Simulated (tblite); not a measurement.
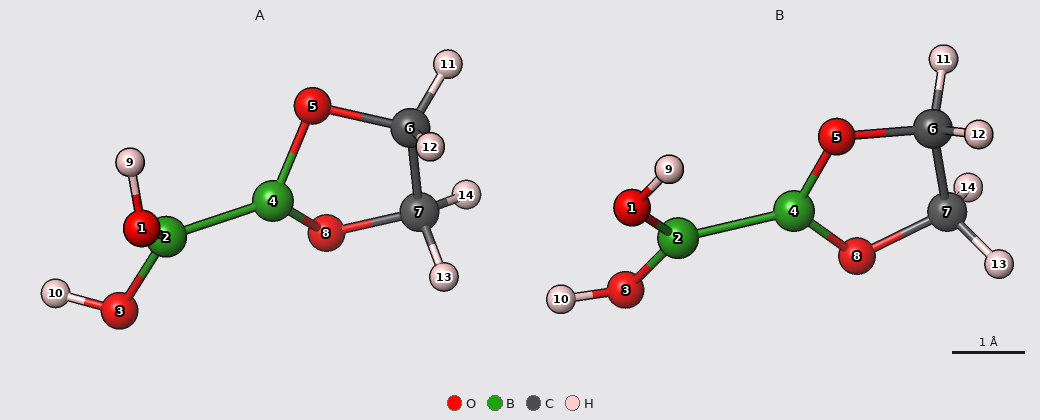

Two geometries of C$_{2}$H$_{6}$B$_{2}$O$_{4}$, drawn at one scale. One is the start of a relaxation, the other its converged end. A ball-and-stick model, seen from a free direction.

The calculation used GFN2-xTB geometry optimisation, gas phase in tblite 0.8.0. 

Question: Which geometry has the lower energy?

Answer: Structure B is the relaxed one. The atom that moves furthest after the best rigid fit is O1 (0.67 Å). By element the largest moves are O 0.67 Å, H 0.54 Å, B 0.20 Å, C 0.11 Å. Near-neighbour distances that change, for instance: B2–O3 1.476 → 1.348 Å, B4–O8 1.469 → 1.362 Å, B4–O5 1.471 → 1.377 Å, O1–B2 1.444 → 1.370 Å. Bond angles that change, for instance: B4–O8–C7 98.9° → 110.0°, O5–B4–O8 103.2° → 111.1°, O3–B2–B4 117.0° → 122.6°. Groups turn about B2–O3 by about 65°, O1–B2 by about 60°, B4–O5 by about 35°. Over 52 geometry steps the energy falls by 243.2 kJ/mol. Cost: 0.28 s on 1 thread of Arm Neoverse V1 (shared host).
